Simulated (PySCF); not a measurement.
| atom | x (Å) | y (Å) | z (Å) |
| --- | --- | --- | --- |
| N | -1.7399 | -0.0622 | 2.1514 |
| C | -1.5779 | -0.2381 | 1.0349 |
| C | -1.3458 | -0.4209 | -0.3856 |
| F | -2.5360 | -0.4137 | -1.0748 |
| C | -0.4479 | 0.7090 | -0.8850 |
| N | 0.7575 | 0.8512 | -0.6366 |
| Si | 1.9449 | 0.0156 | 0.2992 |
| H | -0.8697 | -1.3968 | -0.5581 |
| H | -0.9766 | 1.4303 | -1.5086 |
| H | 1.5184 | -1.2481 | 0.9144 |
| H | 2.9852 | -0.2242 | -0.6944 |
| H | 2.2889 | 0.9973 | 1.3173 |

Geometry: GFN2-xTB.

Computed with PySCF, PBE0/pcSseg-1, SCF density, gas phase, non-relativistic.

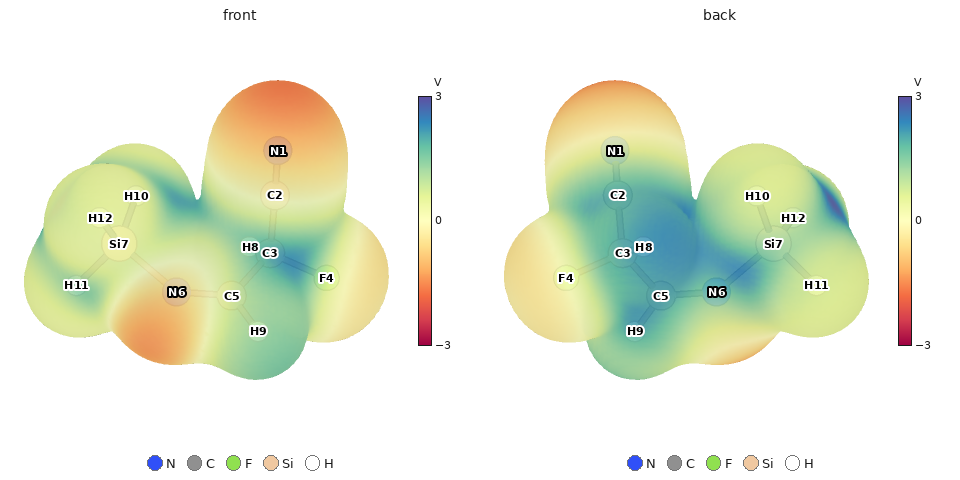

C3H5FN2Si. The electrostatic potential painted on the density surface at 0.004 e/bohr³, seen from the front and from behind; red is negative and blue positive.

> Describe the electrostatic potential map.

The most negative region (about −1.6 V, or −37 kcal/mol for a unit charge) lies over N1, the most positive (about +2.6 V, or +60 kcal/mol for a unit charge) over Si7. N1 is a likely acceptor of a hydrogen bond.

> How polar is the molecule by this calculation?

Its dipole moment is 2.65 D.

The PBE0/pcSseg-1 NMR shielding run behind this (12 atoms in its input) needed 37 s of wall time on one thread of Arm Neoverse N1, with a peak memory of 0.71 GiB. The host was shared with other jobs.
